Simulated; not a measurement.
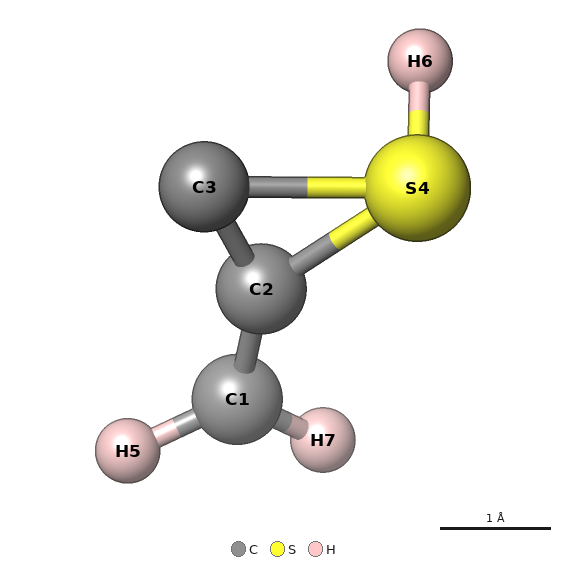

Orthographic view. Depth is shown by fading: the farther an atom, the more it takes the colour of the background. State: charge +1, singlet. The computed structure is the end point of a PBE-D4/def2-SVP optimisation. No frequency run is at hand to confirm it as a minimum.

Give the geometry as a Z-matrix, atoms in numerical order, with these reference atoms: 2 to 1; 3 to 2, 1; 4 to 2, 1, 3; 5 to 1, 2, 3; 6 to 4, 2, 1; 7 to 1, 5, 2.

```
C  
C    1   1.360
C    2   1.386   1   148.6
S    2   1.832   1   137.9   3  -179.6
H    1   1.107   2   118.1   3   -13.8
H    4   1.380   2   103.6   1    98.9
H    1   1.104   5   119.3   2   179.2
```

Time and hardware: a run of the calculation behind this (7 atoms in its input) took 16 s of wall time on 2 threads of Arm Neoverse V1. The host was shared, and the program was a development build.
